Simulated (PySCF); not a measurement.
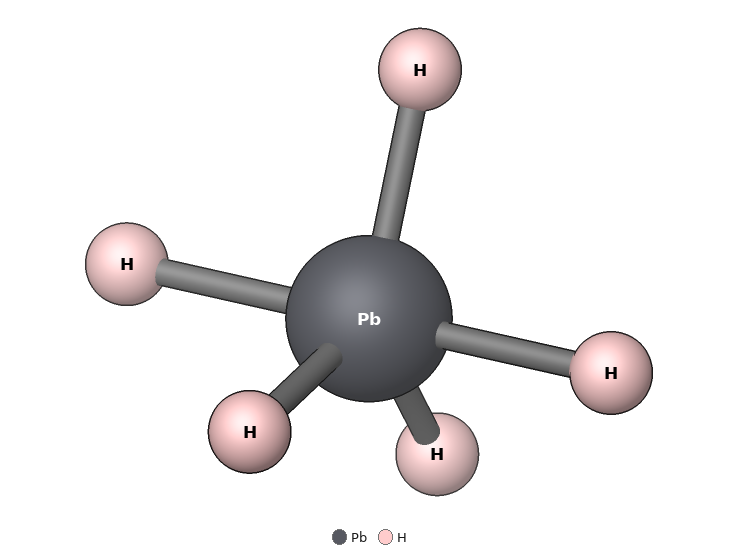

Charge −1, singlet. The computed structure is the end point of a PBE0/def2-TZVPD with core potentials optimisation. Level of theory: RKS-based PBE0, Pb def2-TZVPD with ECP60, H def2-TZVPD; scalar-relativistic core potentials; density fitting (PySCF 2.14.0).

What does the calculation give?

The species is PbH5(-).
- HOMO energy (Kohn–Sham orbital): −0.26 eV
- mean static polarisability: 86.5 bohr³

Run time: the PySCF run behind this (6 atoms in its input) needed 16 s on 4 threads (processor not recorded).
